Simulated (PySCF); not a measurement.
C2H6NP, SMILES `NP1CC1`.

Method: r2SCAN/6-311G**; geometry: GFN2-xTB; program: PySCF. No frequency check shows the geometry to be a minimum.

Cartesian coordinates (Å):

```
N1      -1.4696    0.0030   -0.5559
P2      -0.2692   -0.0037    0.6912
C3       1.0925   -0.7494   -0.3027
C4       1.0924    0.7526   -0.2950
H5      -2.0679   -0.8147   -0.4844
H6      -2.0680    0.8194   -0.4760
H7       1.8825   -1.2508    0.2393
H8       0.7935   -1.2422   -1.2170
H9       0.7933    1.2547   -1.2042
H10      1.8824    1.2485    0.2521
```

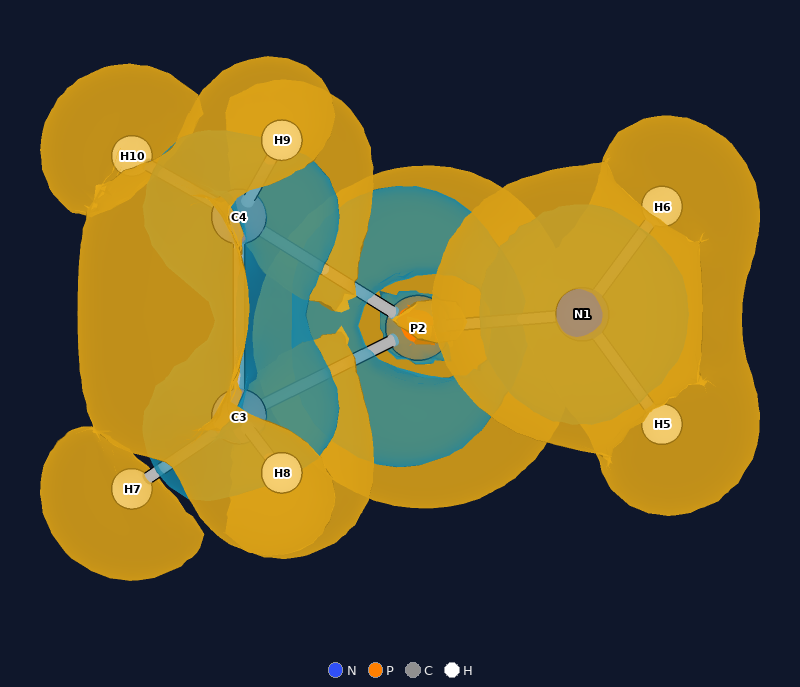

Fukui function f⁻ = ρ(N) − ρ(N−1) at fixed geometry, surfaces at ±0.015 e/Å³ (yellow positive, teal negative).

> On which atoms does the density change most on removal of an electron?

f⁻ (Hirshfeld-condensed) is largest on P2 (0.32) and N1 (0.19); the vertical ionisation energy is 8.38 eV. Condensed values hint at sites of electrophilic attack but needn't mark the atom that reacts. Orbital relaxation makes it negative in places (0.18 e in all).

```
atom     f⁻  charge
  N1  +0.19   −0.27
  P2  +0.32   +0.12
  C3  +0.09   −0.13
  C4  +0.09   −0.13
  H5  +0.07   +0.11
  H6  +0.07   +0.11
  H7  +0.05   +0.04
  H8  +0.04   +0.05
  H9  +0.04   +0.05
 H10  +0.05   +0.04
```

Run time: 15 min on 1 thread of Arm Neoverse V1, with other jobs on the host, peak memory 0.71 GiB.
